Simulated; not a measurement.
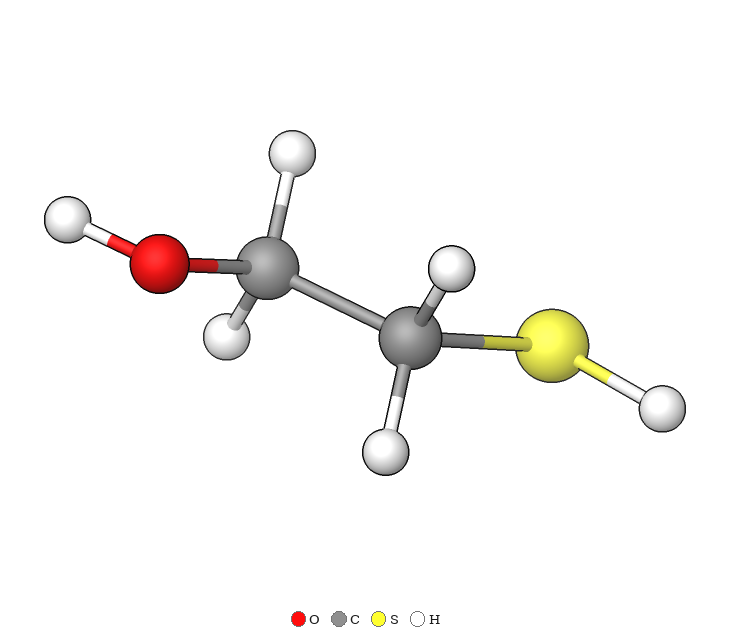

The structure as it stands in the input.

The calculation was set up as follows.

```yaml
crystal:
  periodic: [false, false, false]
  atoms:
    - {symbol: O, position_ang: [1.330782, 1.101157, -0.711194]}
    - {symbol: C, position_ang: [0.023468, 0.760564, -0.301861]}
    - {symbol: C, position_ang: [0.080034, -0.649930, 0.237911]}
    - {symbol: S, position_ang: [-1.585258, -1.126238, 0.778271]}
    - {symbol: H, position_ang: [1.319916, 1.995342, -1.059568]}
    - {symbol: H, position_ang: [-0.340226, 1.439844, 0.481015]}
    - {symbol: H, position_ang: [-0.683046, 0.804977, -1.141728]}
    - {symbol: H, position_ang: [0.773523, -0.689603, 1.078785]}
    - {symbol: H, position_ang: [0.428101, -1.324831, -0.544961]}
    - {symbol: H, position_ang: [-1.264196, -2.362380, 1.186228]}
basis:
  gaussian: {orbitals: "6-31G*"}
hamiltonian: {xc: {name: BLYP}, dispersion: d3bj}
md: {timestep: 0.5 fs, n_steps: 50, ensemble: nvt_nose_hoover, temperature: 1500, initial_velocities: maxwell_boltzmann, seed: 423}
```

It was started with:

```sh
dft run in.yaml --threads 2 --pin off --events-out ev --progress --plain --max-ram 20480MiB --backend cpu
```

Output (its end):

```
mean field -15050.52913594 eV, -553.0967441307 hartree, gradient 1.1e-5 eV, S^2 0.000000; 1 other end points of the search recorded, 0 dependent functions left out
the calculation of the forces begins
reference -15050.52939971 eV, -553.0967538241 hartree; 21, 21 occupied and 55, 55 virtual orbitals, 951 factors
md step    50: t =    25.00 fs  T =   894.0 K  F+E_penalty+E_count = -15050.92097750 eV  E_kin = 0.924448 eV  conserved = -15050.01817672 eV  (49 SCF iters, 3 dispersion substeps)
Total energy: -15050.92124127 eV, -553.1111537360 hartree
Atom 0 at     1.373189     1.258222    -0.669936 Å, force     0.306431    -0.989449     2.675400 eV/Å
Atom 1 at    -0.001002     0.722646    -0.521095 Å, force     2.711341    -2.711555    -3.746183 eV/Å
Atom 2 at     0.119649    -0.690656     0.120178 Å, force    -1.364367     0.421810    -0.160138 eV/Å
Atom 3 at    -1.626279    -1.137597     0.874879 Å, force     0.528157     1.401003    -0.523633 eV/Å
Atom 4 at     1.796789     1.022023     0.293983 Å, force    -0.937492     0.950974    -2.770356 eV/Å
Atom 5 at    -0.553383     1.331811     0.055034 Å, force    -2.331866     2.562301     2.392615 eV/Å
Atom 6 at    -0.446027     0.692482    -1.590474 Å, force     0.590583    -0.003149     1.461645 eV/Å
Atom 7 at     0.865055    -0.532799     0.950399 Å, force    -0.434465    -0.977050    -0.520815 eV/Å
Atom 8 at     0.279121    -1.496184    -0.644839 Å, force     0.652783     0.615836     0.804431 eV/Å
Atom 9 at    -1.256355    -2.348556     1.223340 Å, force     0.278894    -1.270720     0.387034 eV/Å
Dipole moment:     0.183948    -0.250763     0.185721 e Å
```

The run converged.

Timing: the calculation behind this (10 atoms in its input) needed 70 s (wall time) on 2 threads (processor not recorded). The program was a development build.
